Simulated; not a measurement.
## Electronic structure of Sn$_{5}$Se$_{8}$S$_{2}$ in real space

```yaml
crystal:
  lattice:
    - [0.00000, -6.58778, 0.00084]
    - [-19.02199, 0.00000, 0.00000]
    - [0.00000, 0.00082, -5.98742]
  atoms:
    - { symbol: Sn, position: [0.49800, 0.30161, 0.00407] }
    - { symbol: Sn, position: [0.99800, 0.80161, 0.00407] }
    - { symbol: Sn, position: [0.00337, 0.39996, 0.00198] }
    - { symbol: Sn, position: [0.50337, 0.89996, 0.00198] }
    - { symbol: Sn, position: [0.50337, 0.10004, 0.00198] }
    - { symbol: Sn, position: [0.00337, 0.60004, 0.00198] }
    - { symbol: Sn, position: [0.99800, 0.19839, 0.00407] }
    - { symbol: Sn, position: [0.49800, 0.69839, 0.00407] }
    - { symbol: Sn, position: [0.99729, 0.00000, 0.00449] }
    - { symbol: Sn, position: [0.49729, 0.50000, 0.00449] }
    - { symbol: Se, position: [0.16673, 0.29981, 0.73640] }
    - { symbol: Se, position: [0.66673, 0.79981, 0.73640] }
    - { symbol: Se, position: [0.66620, 0.40021, 0.73633] }
    - { symbol: Se, position: [0.16620, 0.90021, 0.73633] }
    - { symbol: Se, position: [0.16620, 0.09979, 0.73633] }
    - { symbol: Se, position: [0.66620, 0.59979, 0.73633] }
    - { symbol: Se, position: [0.66673, 0.20019, 0.73640] }
    - { symbol: Se, position: [0.16673, 0.70019, 0.73640] }
    - { symbol: Se, position: [0.66760, 0.00000, 0.73388] }
    - { symbol: Se, position: [0.16760, 0.50000, 0.73388] }
    - { symbol: Se, position: [0.33367, 0.20023, 0.27118] }
    - { symbol: Se, position: [0.83367, 0.70023, 0.27118] }
    - { symbol: Se, position: [0.83367, 0.29977, 0.27118] }
    - { symbol: Se, position: [0.33367, 0.79977, 0.27118] }
    - { symbol: Se, position: [0.33411, 0.00000, 0.27056] }
    - { symbol: Se, position: [0.83411, 0.50000, 0.27056] }
    - { symbol: S, position: [0.83252, 0.09878, 0.24558] }
    - { symbol: S, position: [0.33252, 0.59878, 0.24558] }
    - { symbol: S, position: [0.33252, 0.40122, 0.24558] }
    - { symbol: S, position: [0.83252, 0.90122, 0.24558] }
```

Space group Cm; a generated structure, not necessarily the stable one.

Computed with DFT PBE+D3(BJ), scalar-relativistic, plane waves, PAW.

The density is the valence pseudo-density of a PAW calculation; it isn't the true density close to the nuclei.

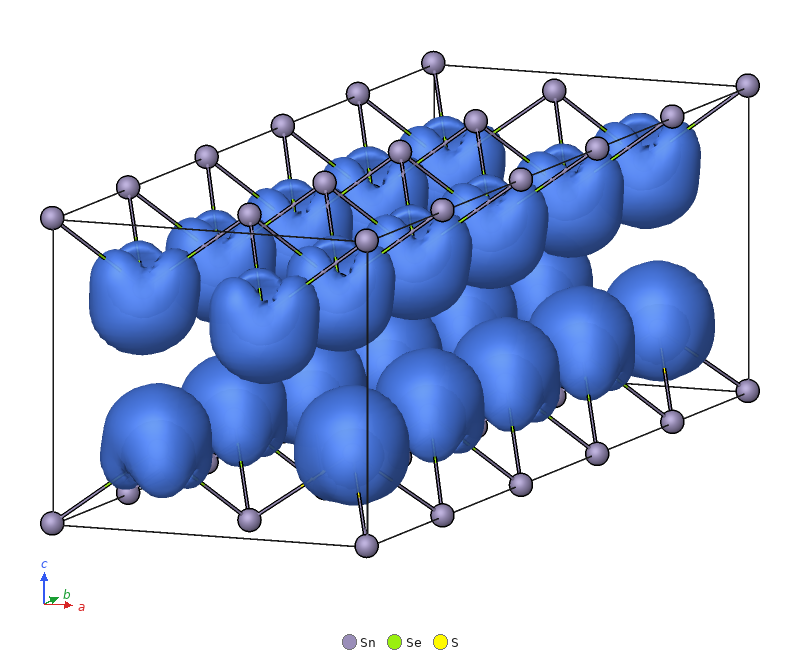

Figure 1. Isosurface of the electron localisation function at 0.75 (blue), seen slightly off an axis. Only the valence region is drawn (cores and ρ < 0.01 e/Å³ removed). Sticks mark near contacts.

Q: Identify the bonds, lone pairs and shells in this picture.

A: The ELF exceeds this value in four regions wrapped around S (the valence shell of each) and 16 regions wrapped around Se (the valence shell of each), counted in one cell of 30 atoms. Any copies at cell faces, edges or corners count once. Profiles from the grid: Sn–S (2.61 Å): the ELF peaks at about 0.85 in the valence shell of S, 0.8 Å from its nucleus, and is about 0.55 at the midpoint. Sn–Se (2.70 Å): the ELF is about 0.60 at the midpoint.

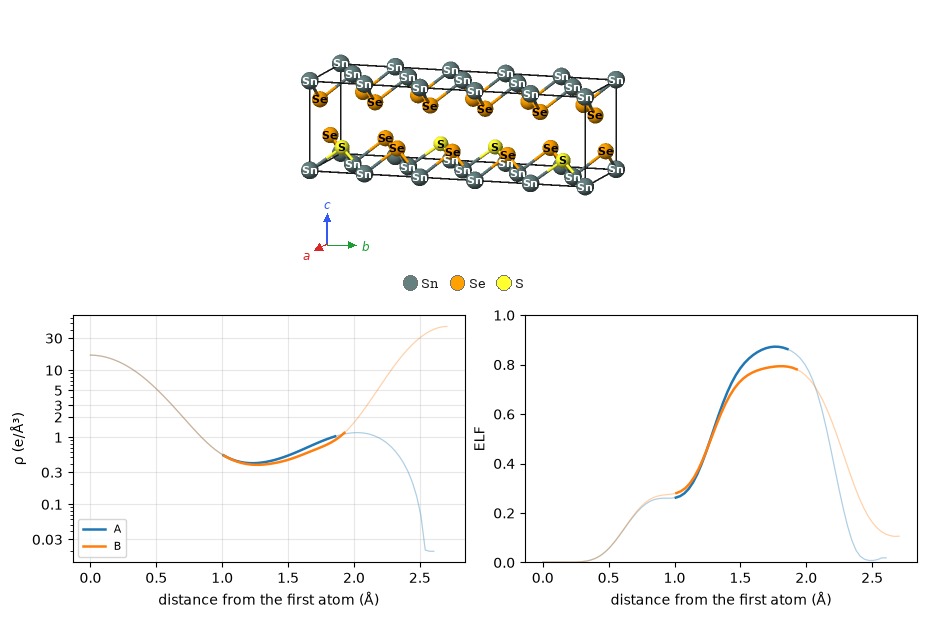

Figure 2. Valence electron density and ELF along straight lines between neighbouring atoms. Thin, pale parts lie inside the atomic spheres. The structure is drawn too.

Q: Which curve belongs to which contact (Sn–S and Sn–Se)? The first atom named is at distance zero.

A: Curve A: Sn–S (2.61 Å): ρ is about 0.42 e/Å³ halfway; the ELF peaks at about 0.85 in the valence shell of S, 0.8 Å from its nucleus, and is about 0.55 at the midpoint. Curve B: Sn–Se (2.70 Å): ρ is about 0.4 e/Å³ halfway; the ELF is about 0.60 at the midpoint.

Q: Metal or insulator at this level of theory?

A: It is gapped, with a Kohn–Sham gap of 0.56 eV on the k-point mesh, an upper bound to the gap of this method.

Time and hardware: the run behind this (15 atoms in its input) took 2.1 min of wall time on 4 threads of Intel Xeon at 2.7 GHz, with a peak memory of 2.5 GiB. Command: `dft run input.yaml --threads 4 --pin off --max-ram 10240MiB --backend cpu --events-out ev --progress --plain --runs-dir out`. The host was shared, and the program was a development build.
